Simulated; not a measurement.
# Be2Zn3O5: one candidate of a structure search, part 2 of 4

The task: take a trial cell of Be2Zn3O5 to zero force and stress.

DFT PBE, scalar-relativistic, plane waves, PAW. The steps go on from the part before.

### Step 3. Rough relaxation on the coarse mesh

Input file input.yaml:

```yaml
crystal:
  lattice:
    - [-1.54237168, 1.54237168, 10.90621477]
    - [1.54237168, -1.54237168, 10.90621477]
    - [1.54237168, 1.54237168, -10.90621477]
  atoms:
    - { symbol: Be, position: [0.9, 0.9, 0.0] }
    - { symbol: Be, position: [0.1, 0.1, 0.0] }
    - { symbol: Zn, position: [0.7, 0.7, 0.0] }
    - { symbol: Zn, position: [0.3, 0.3, 0.0] }
    - { symbol: Zn, position: [0.5, 0.5, 0.0] }
    - { symbol: O, position: [0.8, 0.8, 0.0] }
    - { symbol: O, position: [0.4, 0.4, 0.0] }
    - { symbol: O, position: [0.0, 0.0, 0.0] }
    - { symbol: O, position: [0.6, 0.6, 0.0] }
    - { symbol: O, position: [0.2, 0.2, 0.0] }
basis:
  ecutwfc: 420
kpoints:
  mp_grid: { grid: [8, 8, 8] }
hamiltonian:
  xc: pbe
scf:
  occupations: { method: gaussian, width: 0.1 }
  lower_state_search: "off"
output:
  forces: true
  stress: true
  eigenvalues: true
relax:
  adjacent_minimum: "off"
  f_tol: 0.04
  max_steps: 70
  cell: { stress_tol: 0.4 }
```

Command:

```sh
$ dft run input.yaml --threads 4 --pin off --max-ram 8192MiB --backend cpu --events-out ev --progress --plain --runs-dir out
```

The program printed:

```text
Warning: RAYON_NUM_THREADS=4 ignored (pool sized by the plan → 4); use --threads N
basis.fft_grid_basis auto: the FFT boxes are laid along the combinations [[1, 0, 1], [0, 1, 1], [0, 0, 1]] of the cell's own vectors, 3.085, 3.085 and 11.122 Å long. The dense box has 24×24×75 points. Along the cell's own vectors, as sized, it would have 75×75×75, 9.77 times as many. Of the 16 symmetry operations that the crystal satisfies within crystal.symmetry.tolerance (time reversal apart; of a slab, those that keep its plane) the dense box along the cell's own vectors carries 16, and the one as laid loses 12 of those. basis.fft_grid_basis: typed keeps the cell's own vectors: state it where this run's energies or levels are differenced outside the engine with another run's, or held beside a run that keeps those vectors.
Engine: dft, x86_64-unknown-linux-gnu
Pseudopotentials: kind: paw
Pseudopotential: Be, paw, valence charge 2, recommended cutoff 420 eV (normal), Be.paw
Pseudopotential: Zn, paw, valence charge 12, recommended cutoff 420 eV (normal), Zn.paw
Pseudopotential: O, paw, valence charge 6, recommended cutoff 420 eV (normal), O.paw
Functional definition: PBE
  parameter kappa = 0.804
  parameter beta = 0.06672455060314922
  exchange = pbe_x(kappa = kappa, mu = beta*pi^2/3)
  correlation = pbe_c(beta = beta)
Crystal: 10 atoms, lattice volume = 103.780 Å³
Basis set: ecut = 420 eV, 2033 PW (Γ), FFT grids on a1+a3, a2+a3, a3, exchange–correlation on 48×48×150 points (8 copies of the dense FFT grid, shifted against one another)
Bands: 45, of which v1, the nominal top of the filled ones, is band 35 counted from 1 (34 counted from 0)
Symmetry: 16 space group operations
Space group: I4/mmm (ITA 139), of the structure as read, at distance tolerance 4.7e-5 Å
k-points: 59 of 512
Non-local potential: Be, projectors of the file, l = 0: 2, l = 1: 2, l = 2: 1
Non-local potential: Zn, projectors of the file, l = 0: 2, l = 1: 2, l = 2: 3, l = 3: 1
Non-local potential: O, projectors of the file, l = 0: 2, l = 1: 2, l = 2: 1
PAW form: soft (Blöchl's): semilocal exchange-correlation on the pseudo side does not see the compensation charge
PAW one-centre angular grid: Be, 110 points (default); XC on 64 Gauss nodes
PAW one-centre angular grid: Zn, 590 points (default); XC on 64 Gauss nodes
PAW one-centre angular grid: O, 110 points (default); XC on 64 Gauss nodes
Initial density: superposition of atomic densities (neutral atoms: chi_scale 0, normalization atom), corrected by the library's trained network
Initial wavefunctions: pseudopotential atomic-orbital guess
Functional: x = pbe(κ = 0.804, μ = 0.2195149727645171), c = pbe(β = 0.06672455060314922)
SCF iter   1: F=—  HF=-12980.275197 eV  |F-HF|=—  |Δ(HF+E_count)|=         —  Δρ=2.22e-3  dr2=6.68e-3  ethr=1.77e-3  ⟨swp⟩=7.0  Hψ=11871  notcnv=0  defer=24
preconditioner: auto → Resta (q_TF=auto, 2.555 Å⁻¹)  ε∞=7.0  [insulator: Δε(μ)=0.941 eV  Ē_g=12.417 eV  σ=0.100 eV  W_gap=1.00  n_scr=32 (ndim 8)  ℏωp=30.5 eV  f_vac=0.000  D(μ)=0.00/eV (n_scr^D=0)  ε∞_Penn≈7.0]
SCF iter   2: F=—  HF=-12980.274581 eV  |F-HF|=—  |Δ(HF+E_count)|=   6.16e-4  Δρ=8.88e-4  dr2=2.86e-3  ethr=9.54e-6  ⟨swp⟩=2.5  Hψ=5101  notcnv=0  defer=27
SCF iter   3: F=—  HF=-12980.274150 eV  |F-HF|=—  |Δ(HF+E_count)|=   4.32e-4  Δρ=5.82e-4  dr2=8.11e-4  ethr=4.08e-6  ⟨swp⟩=2.4  Hψ=4151  notcnv=0  defer=27
SCF iter   4: F=—  HF=-12980.273922 eV  |F-HF|=—  |Δ(HF+E_count)|=   2.28e-4  Δρ=3.26e-4  dr2=1.23e-4  ethr=1.16e-6  ⟨swp⟩=2.0  Hψ=4130  notcnv=0  defer=27
SCF iter   5: F=—  HF=-12980.273890 eV  |F-HF|=—  |Δ(HF+E_count)|=   3.13e-5  Δρ=1.15e-4  dr2=2.25e-5  ethr=1.76e-7  ⟨swp⟩=2.0  Hψ=4050  notcnv=0  defer=27
SCF iter   6: F=—  HF=-12980.273894 eV  |F-HF|=—  |Δ(HF+E_count)|=   3.92e-6  Δρ=3.01e-5  dr2=1.21e-6  ethr=3.21e-8  ⟨swp⟩=2.1  Hψ=4021  notcnv=0  defer=27
SCF iter   7: F=-12980.273894 eV  HF=-12980.273894 eV  |F-HF|=2.88e-8  |Δ(HF+E_count)|=   1.01e-7  Δρ=1.02e-5  dr2=7.78e-8  ethr=1.43e-10  ⟨swp⟩=8.3  Hψ=13659  notcnv=0
SCF 1 converged in 7 iterations: F = -12980.273894 eV  dr2 = 7.78e-8
relax step   1: F+E_penalty+E_count = -12980.27389422 eV  Δ(F+E_penalty+E_count) = +0.000e0 eV  max|allowed force component| = 1.078e0 eV/Å  Δτ_max = 0.0000 Å  P = -20.904 GPa  Ω = 103.780 Å³  (7 SCF iters, dr2 threshold 1.00e-7 eV, accepted)
Crystal: 10 atoms, lattice volume = 92.412 Å³
Basis set: ecut = 420 eV, 1759 PW (Γ), FFT grids on a1+a3, a2+a3, a3, exchange–correlation on 48×48×150 points (8 copies of the dense FFT grid, shifted against one another)
Initial density: handed on by an earlier stage of this run
Initial wavefunctions: those handed on with the density
iter 1 solved again at ethr=2.11e-4 eV; its pass at ethr=3.10e-3 eV (dr2=1.47e-1 eV) is discarded
SCF iter   1: F=—  HF=-12981.599059 eV  |F-HF|=—  |Δ(HF+E_count)|=         —  Δρ=1.37e-2  dr2=1.43e-1  ethr=2.11e-4  ⟨swp⟩=1.7  Hψ=12204  notcnv=0
preconditioner: auto → Resta (q_TF=auto, 2.605 Å⁻¹)  ε∞=6.6  [insulator: Δε(μ)=1.394 eV  Ē_g=13.680 eV  σ=0.100 eV  W_gap=1.00  n_scr=32 (ndim 8)  ℏωp=32.3 eV  f_vac=0.000  D(μ)=0.00/eV (n_scr^D=0)  ε∞_Penn≈6.6]
SCF iter   2: F=—  HF=-12981.561599 eV  |F-HF|=—  |Δ(HF+E_count)|=   3.75e-2  Δρ=5.25e-3  dr2=2.96e-2  ethr=2.05e-4  ⟨swp⟩=2.3  Hψ=4940  notcnv=0
SCF iter   3: F=—  HF=-12981.555181 eV  |F-HF|=—  |Δ(HF+E_count)|=   6.42e-3  Δρ=2.93e-3  dr2=1.15e-2  ethr=4.23e-5  ⟨swp⟩=2.2  Hψ=4706  notcnv=0  defer=2
SCF iter   4: F=—  HF=-12981.553561 eV  |F-HF|=—  |Δ(HF+E_count)|=   1.62e-3  Δρ=1.08e-3  dr2=1.67e-3  ethr=1.64e-5  ⟨swp⟩=2.1  Hψ=3872  notcnv=0  defer=2
SCF iter   5: F=—  HF=-12981.553627 eV  |F-HF|=—  |Δ(HF+E_count)|=   6.58e-5  Δρ=2.16e-4  dr2=9.29e-5  ethr=2.39e-6  ⟨swp⟩=2.9  Hψ=4323  notcnv=0  defer=2
SCF iter   6: F=—  HF=-12981.553570 eV  |F-HF|=—  |Δ(HF+E_count)|=   5.76e-5  Δρ=7.45e-5  dr2=8.51e-6  ethr=1.33e-7  ⟨swp⟩=2.1  Hψ=3763  notcnv=0  defer=2
SCF iter   7: F=—  HF=-12981.553571 eV  |F-HF|=—  |Δ(HF+E_count)|=   1.90e-6  Δρ=6.39e-5  dr2=2.44e-6  ethr=1.22e-8  ⟨swp⟩=2.0  Hψ=4145  notcnv=0  defer=2
SCF iter   8: F=-12981.553569 eV  HF=-12981.553570 eV  |F-HF|=3.62e-7  |Δ(HF+E_count)|=   1.73e-6  Δρ=2.09e-5  dr2=2.67e-7  ethr=1.43e-9  ⟨swp⟩=10.1  Hψ=13176  notcnv=0
SCF 2 converged in 8 iterations: F = -12981.553569 eV  dr2 = 2.67e-7
relax step   2: F+E_penalty+E_count = -12981.55356939 eV  Δ(F+E_penalty+E_count) = -1.280e0 eV  max|allowed force component| = 6.544e-1 eV/Å  Δτ_max = 0.1019 Å  P = -7.655 GPa  Ω = 92.412 Å³  energy of the carried Pulay correction = +5.379e-2 eV  (8 SCF iters, dr2 threshold 1.00e-6 eV, accepted)
Crystal: 10 atoms, lattice volume = 86.070 Å³
Basis set: ecut = 420 eV, 1637 PW (Γ), FFT grids on a1+a3, a2+a3, a3, exchange–correlation on 48×48×150 points (8 copies of the dense FFT grid, shifted against one another)
iter 1 solved again at ethr=1.80e-4 eV; its pass at ethr=3.10e-3 eV (dr2=1.26e-1 eV) is discarded
SCF iter   1: F=—  HF=-12981.822586 eV  |F-HF|=—  |Δ(HF+E_count)|=         —  Δρ=1.49e-2  dr2=1.27e-1  ethr=1.80e-4  ⟨swp⟩=1.9  Hψ=14870  notcnv=0
preconditioner: auto → Resta (q_TF=auto, 2.636 Å⁻¹)  ε∞=6.5  [insulator: Δε(μ)=1.455 eV  Ē_g=14.280 eV  σ=0.100 eV  W_gap=1.00  n_scr=24 (ndim 8)  ℏωp=33.5 eV  f_vac=0.000  D(μ)=0.00/eV (n_scr^D=0)  ε∞_Penn≈6.5]
SCF iter   2: F=—  HF=-12981.787829 eV  |F-HF|=—  |Δ(HF+E_count)|=   3.48e-2  Δρ=6.42e-3  dr2=2.60e-2  ethr=1.80e-4  ⟨swp⟩=2.3  Hψ=4821  notcnv=0
SCF iter   3: F=—  HF=-12981.783294 eV  |F-HF|=—  |Δ(HF+E_count)|=   4.54e-3  Δρ=2.66e-3  dr2=4.68e-3  ethr=3.72e-5  ⟨swp⟩=2.1  Hψ=5038  notcnv=0  defer=8
SCF iter   4: F=—  HF=-12981.782240 eV  |F-HF|=—  |Δ(HF+E_count)|=   1.05e-3  Δρ=9.53e-4  dr2=5.89e-4  ethr=6.69e-6  ⟨swp⟩=2.0  Hψ=4556  notcnv=0  defer=8
SCF iter   5: F=—  HF=-12981.782338 eV  |F-HF|=—  |Δ(HF+E_count)|=   9.85e-5  Δρ=1.74e-4  dr2=2.84e-5  ethr=8.41e-7  ⟨swp⟩=2.2  Hψ=4658  notcnv=0  defer=9
SCF iter   6: F=—  HF=-12981.782342 eV  |F-HF|=—  |Δ(HF+E_count)|=   3.13e-6  Δρ=4.87e-5  dr2=3.95e-6  ethr=4.06e-8  ⟨swp⟩=2.1  Hψ=4238  notcnv=0  defer=9
SCF iter   7: F=—  HF=-12981.782343 eV  |F-HF|=—  |Δ(HF+E_count)|=   1.58e-6  Δρ=6.13e-5  dr2=1.79e-6  ethr=1.43e-9  ⟨swp⟩=10.2  Hψ=14989  notcnv=0
SCF iter   8: F=-12981.782342 eV  HF=-12981.782342 eV  |F-HF|=2.26e-7  |Δ(HF+E_count)|=   1.32e-6  Δρ=1.35e-5  dr2=2.39e-7  ethr=1.43e-9  ⟨swp⟩=6.2  Hψ=12327  notcnv=0
SCF 3 converged in 8 iterations: F = -12981.782342 eV  dr2 = 2.39e-7
relax step   3: F+E_penalty+E_count = -12981.78234154 eV  Δ(F+E_penalty+E_count) = -2.288e-1 eV  max|allowed force component| = 4.203e-1 eV/Å  Δτ_max = 0.1012 Å  P = +5.182 GPa  Ω = 86.070 Å³  energy of the carried Pulay correction = +8.662e-2 eV  (8 SCF iters, dr2 threshold 1.00e-6 eV, accepted)
[... 12 lines left out ...]
relax step   4: F+E_penalty+E_count = -12981.79516031 eV  Δ(F+E_penalty+E_count) = -1.282e-2 eV  max|allowed force component| = 7.302e-1 eV/Å  Δτ_max = 0.0471 Å  P = +0.854 GPa  Ω = 88.168 Å³  energy of the carried Pulay correction = +7.551e-2 eV  (7 SCF iters, dr2 threshold 1.00e-6 eV, accepted)
[... 10 lines left out ...]
relax step   5: F+E_penalty+E_count = -12981.82050351 eV  Δ(F+E_penalty+E_count) = -2.534e-2 eV  max|allowed force component| = 8.270e-2 eV/Å  Δτ_max = 0.0366 Å  P = -0.217 GPa  Ω = 88.617 Å³  energy of the carried Pulay correction = +7.317e-2 eV  (6 SCF iters, dr2 threshold 1.00e-6 eV, accepted)
[... 10 lines left out ...]
relax step   6: F+E_penalty+E_count = -12981.82460855 eV  Δ(F+E_penalty+E_count) = -4.105e-3 eV  max|allowed force component| = 1.964e-2 eV/Å  Δτ_max = 0.0158 Å  P = +0.093 GPa  Ω = 88.545 Å³  energy of the carried Pulay correction = +7.355e-2 eV  (6 SCF iters, dr2 threshold 1.00e-6 eV, accepted)
[... 12 lines left out ...]
relax step   7: F+E_penalty+E_count = -12981.78819550 eV  Δ(F+E_penalty+E_count) = +3.641e-2 eV  max|allowed force component| = 2.137e-2 eV/Å  Δτ_max = 0.0000 Å  P = -0.553 GPa  Ω = 88.545 Å³  stress off target by 1.02e0 GPa  SCF on the basis re-selected at this cell (its energy is not comparable with the rows above)  (7 SCF iters)
[... 12 lines left out ...]
relax step   8: F+E_penalty+E_count = -12981.79119704 eV  Δ(F+E_penalty+E_count) = -3.002e-3 eV  max|allowed force component| = 1.773e-2 eV/Å  Δτ_max = 0.0120 Å  P = +0.085 GPa  Ω = 88.274 Å³  energy of the carried Pulay correction = +1.379e-3 eV  (6 SCF iters, dr2 threshold 1.00e-6 eV, accepted)
iter 1 solved again at ethr=2.17e-7 eV; its pass at ethr=3.10e-3 eV (dr2=1.52e-4 eV) is discarded
SCF iter   1: F=—  HF=-12981.789973 eV  |F-HF|=—  |Δ(HF+E_count)|=         —  Δρ=6.22e-5  dr2=6.95e-7  ethr=2.17e-7  ⟨swp⟩=3.0  Hψ=18831  notcnv=0
preconditioner: auto → Resta (q_TF=auto, 2.625 Å⁻¹)  ε∞=6.6  [insulator: Δε(μ)=1.358 eV  Ē_g=13.952 eV  σ=0.100 eV  W_gap=1.00  n_scr=24 (ndim 8)  ℏωp=33.1 eV  f_vac=0.000  D(μ)=0.00/eV (n_scr^D=0)  ε∞_Penn≈6.6]
SCF iter   2: F=—  HF=-12981.789886 eV  |F-HF|=—  |Δ(HF+E_count)|=   8.79e-5  Δρ=3.33e-5  dr2=2.24e-7  ethr=9.92e-10  ⟨swp⟩=2.0  Hψ=4721  notcnv=0
SCF iter   3: F=—  HF=-12981.789886 eV  |F-HF|=—  |Δ(HF+E_count)|=   3.28e-7  Δρ=9.00e-6  dr2=4.47e-8  ethr=3.20e-10  ⟨swp⟩=2.0  Hψ=4345  notcnv=0
SCF iter   4: F=—  HF=-12981.789886 eV  |F-HF|=—  |Δ(HF+E_count)|=   4.62e-9  Δρ=2.16e-6  dr2=1.17e-8  ethr=6.38e-11  ⟨swp⟩=2.0  Hψ=4399  notcnv=0
iter 5 did not close the SCF: its close was put off for the readings that it lacked (scf_convergence_deferred on its scf_iter line)
SCF iter   5: F=-12981.789886 eV  HF=-12981.789886 eV  |F-HF|=3.97e-9  |Δ(HF+E_count)|=   1.34e-9  Δρ=1.27e-6  dr2=4.68e-9  ethr=1.67e-11  ⟨swp⟩=2.2  Hψ=4197  notcnv=0
SCF iter   6: F=-12981.789886 eV  HF=-12981.789886 eV  |F-HF|=2.22e-10  |Δ(HF+E_count)|=  8.80e-10  Δρ=3.24e-7  dr2=2.65e-10  ethr=6.68e-12  ⟨swp⟩=3.8  Hψ=10239  notcnv=0
SCF 9 converged in 6 iterations: F = -12981.789886 eV  dr2 = 2.65e-10
relax step   9: F+E_penalty+E_count = -12981.78988587 eV  Δ(F+E_penalty+E_count) = +1.311e-3 eV  max|allowed force component| = 1.784e-2 eV/Å  Δτ_max = 0.0000 Å  P = +0.071 GPa  Ω = 88.274 Å³  stress off target by 1.23e-1 GPa  SCF on the basis re-selected at this cell (its energy is not comparable with the rows above)  (6 SCF iters)
basis re-selected at this cell: Δ(F+E_penalty+E_count) = +1.311e-3 eV, ΔP = -0.014 GPa vs the last step (what re-selecting the basis moved, of the pressure what is left beyond the Pulay correction that the steps carried, after the strain that the cell walked since its last selection, with what the two solves' SCF thresholds leave and, on support functions, any second-order correction that the steps lacked; it is no measure of the basis error at this ecutwfc). This SCF's stress stands 1.23e-1 GPa from its target on what of the cell is left free (relax.cell.stress_tol is 4.00e-1 GPa) and its largest allowed force component is 1.78e-2 eV/Å (relax.f_tol is 4.00e-2 eV/Å): within both
SCF converged after 6 iterations
Free energy (F): -12981.789886 eV
Harris-Foulkes:  -12981.789886 eV  (|F-HF|=2.22e-10)
Internal energy: -12981.789886 eV  (E = F + TS)
E sigma→0 (E₀):  -12981.789886 eV
Fermi energy:    10.254521 eV
--- Per-component energies (eV) ---
  E_band       = 227.985807
  E_kinetic    = 1307.601322
  E_local      = -6529.691352  (includes V_loc(G=0)·N_el)
  E_nonlocal   = 2113.146974
  E_hartree    = 2702.977211
  E_xc         = -816.831527
  E_vxc        = -665.134763  (∫ρ·V_xc dr)
  E_paw        = -6411.701722  (= ΣΔE_a)
  E_vpaw       = -1403.901287  (= ΣTr[D̂ρ^β])
  E_aug_tail   = 0.011019  (compensation charges beyond the density's cutoff)
  E_ewald      = -5347.301810
  E_smearing   = -0.000000  (= −TS)
  E_closure    = -0.000000  (closes the sum)
  Σ components = -12981.789886   (vs F -12981.789886, Δ=0.00e0)
--- Forces (eV/Å), atoms counted from 1 ---
  atom   1  Be     0.00000000    -0.00000000    -0.01784213
  atom   2  Be    -0.00000000     0.00000000     0.01784213
  atom   3  Zn     0.00000000    -0.00000000    -0.00361083
  atom   4  Zn     0.00000000     0.00000000     0.00361083
  atom   5  Zn     0.00000000    -0.00000000     0.00000000
  atom   6  O     -0.00000000     0.00000000    -0.00612171
  atom   7  O      0.00000000     0.00000000     0.00364495
  atom   8  O     -0.00000000    -0.00000000     0.00000000
  atom   9  O     -0.00000000     0.00000000    -0.00364495
  atom  10  O      0.00000000     0.00000000     0.00612171
  max |Σ_I F_I| component: 7.96e-19 eV/Å
--- Stress (GPa, compression-positive) ---
        0.122797       0.000000       0.000000
        0.000000       0.122797      -0.000000
        0.000000      -0.000000      -0.033601
  P = ⅓ Tr σ = 0.0707 GPa (0.707 kbar)
--- Band table (eV; the first three rows and the last of 59) ---
  k-point 0: bands = ["-9.8875", "-9.4144", "-9.1476", "-8.1100", "-7.7669", "2.7503", "2.8788", "3.2805", "3.6305", "3.8551", "4.0623", "4.0623", "4.2255", "4.2255", "4.2985", "4.3975", "4.5912", "4.7450", "4.9419", "4.9419", "5.1301", "5.2117", "6.2112", "6.2112", "6.2952", "6.3802", "6.3802", "7.0647", "7.0647", "7.1161", "7.5050", "7.8436", "7.8436", "8.1192", "8.1192", "10.9242", "13.8760", "14.0493", "15.4820", "15.4918", "19.8375", "20.1801", "20.3288", "20.5005", "20.8857"]
  k-point 1: bands = ["-9.6489", "-9.2197", "-8.9556", "-8.0576", "-7.7480", "2.8012", "2.8555", "3.1273", "3.5296", "3.6555", "3.6621", "3.7191", "3.7309", "3.9817", "4.2348", "4.4053", "4.4264", "4.4802", "4.5834", "4.8448", "5.0937", "5.3686", "5.9600", "6.0405", "6.0606", "6.1445", "6.7013", "6.8532", "6.9474", "7.2768", "7.5081", "7.5699", "7.9519", "8.3222", "9.0082", "12.2188", "14.3979", "14.8097", "15.6949", "16.2731", "19.3502", "19.5831", "19.6353", "20.0406", "20.1330"]
  k-point 2: bands = ["-9.0655", "-8.7690", "-8.5058", "-7.9391", "-7.7356", "2.5345", "2.7277", "3.0375", "3.1438", "3.2416", "3.3511", "3.3821", "3.4251", "3.6193", "3.7531", "4.1529", "4.3975", "4.4189", "4.6009", "4.7715", "5.2378", "5.5149", "5.5898", "5.6615", "5.9556", "6.0011", "6.1170", "6.5206", "6.6471", "7.0077", "7.5239", "7.5525", "7.5776", "8.1831", "9.5330", "13.8178", "15.8248", "16.3710", "16.3855", "17.7104", "17.9750", "18.4178", "18.9344", "19.3555", "19.4837"]
  k-point 58: bands = ["-9.8017", "-9.6350", "-8.9467", "-8.2246", "-7.7187", "2.6516", "2.9761", "3.2876", "3.6304", "3.8551", "4.0713", "4.0713", "4.2078", "4.2078", "4.2985", "4.3975", "4.5911", "4.9131", "4.9573", "4.9720", "4.9720", "5.2117", "6.0161", "6.0161", "6.3795", "6.7645", "6.7645", "6.8302", "6.8302", "7.1448", "7.2840", "7.8733", "7.8733", "8.1123", "8.1123", "11.4980", "12.6264", "14.4475", "15.8536", "15.8848", "19.4429", "19.7731", "19.9908", "20.7326", "21.1767"]
--- Relaxed structure (7 steps of the walk, 7 accepted, 2 SCFs on fresh bases) ---
  F+E_penalty+E_count = -12981.78988587 eV   max|allowed force component| = 1.784e-2 eV/Å   (the final SCF, on the basis selected at the relaxed cell)
  cell:  # Å, volume = 88.2735 Å³
    - [-1.4805611913295689, 1.4805611913295689, 10.06740820700138]
    - [1.4805611913295689, -1.4805611913295689, 10.06740820700138]
    - [1.4805611913295689, 1.4805611913295689, -10.06740820700138]
  atoms:
    - { symbol: Be, position: [0.9032049738920416, 0.9032049738920416, 3.821498976997209e-34] }
    - { symbol: Be, position: [0.09679502610795848, 0.09679502610795848, 8.539690177766586e-34] }
    - { symbol: Zn, position: [0.6969083198965963, 0.6969083198965963, 7.58383856007249e-35] }
    - { symbol: Zn, position: [0.30309168010340376, 0.30309168010340376, -2.0235005555915212e-35] }
    - { symbol: Zn, position: [0.5, 0.5, -3.318647258184604e-34] }
    - { symbol: O, position: [0.8107047317904189, 0.8107047317904189, -1.704645426433749e-34] }
    - { symbol: O, position: [0.40208771751791417, 0.40208771751791417, -7.44237293406762e-34] }
    - { symbol: O, position: [3.5390461451992765e-19, 3.539046145199278e-19, -1.3544040958618372e-34] }
    - { symbol: O, position: [0.5979122824820858, 0.5979122824820858, -8.962434689219138e-34] }
    - { symbol: O, position: [0.1892952682095811, 0.1892952682095811, -3.5008800931172106e-35] }
```

It took 96 s on 4 threads of Intel Xeon at 2.50GHz (Skylake/Cascade Lake), shared host; peak memory 0.63 GiB.

Step by step:

| step | E - E(step 1) (eV/cell) | largest force component (eV/Å) | pressure (GPa) | volume (Å³) |
| --- | --- | --- | --- | --- |
| 1 | 0.0000 | 1.0782 | -20.90 | 103.78 |
| 2 | -1.2797 | 0.6544 | -7.65 | 92.41 |
| 3 | -1.5084 | 0.4203 | 5.18 | 86.07 |
| 4 | -1.5213 | 0.7302 | 0.85 | 88.17 |
| 5 | -1.5466 | 0.0827 | -0.22 | 88.62 |
| 6 | -1.5507 | 0.0196 | 0.09 | 88.54 |
| 7 | -1.5143 | 0.0214 | -0.55 | 88.54 |
| 8 | -1.5173 | 0.0177 | 0.09 | 88.27 |
| 9 | -1.5160 | 0.0178 | 0.07 | 88.27 |

Step 1 is the start. Steps 7, 9 each repeat the geometry before them on a plane-wave basis chosen anew, so the energy can jump there without any move.

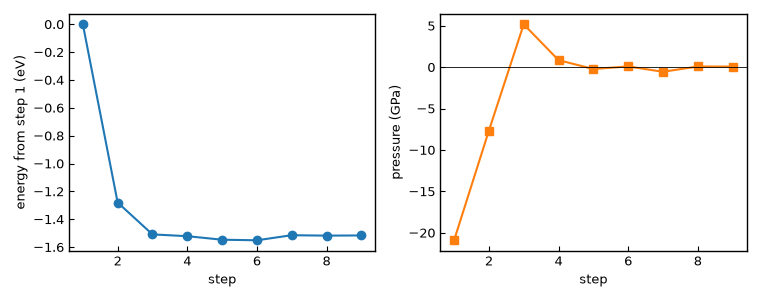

Energy and pressure along the relaxation.

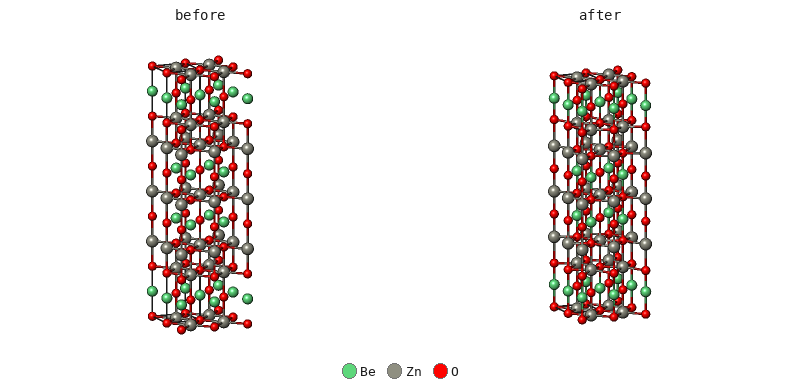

The structure before (left) and after (right) the relaxation, drawn at the same scale.

Lengths and angles in the start's conventional setting:

|  | before | after | change |
| --- | --- | --- | --- |
| a (Å) | 3.085 | 2.961 | -4.0 % |
| b (Å) | 3.085 | 2.961 | -4.0 % |
| c (Å) | 21.812 | 20.135 | -7.7 % |
| volume (Å³/atom) | 10.38 | 8.83 | -14.9 % |
| shortest distance (Å) | 2.181 | 1.862 | -14.6 % |
| space group (0.01 Å) | I4/mmm | I4/mmm | same |

Forces and stress were held to the start's 16 operations: a distortion of lower symmetry was not tested.

[end of part 2 of 4]
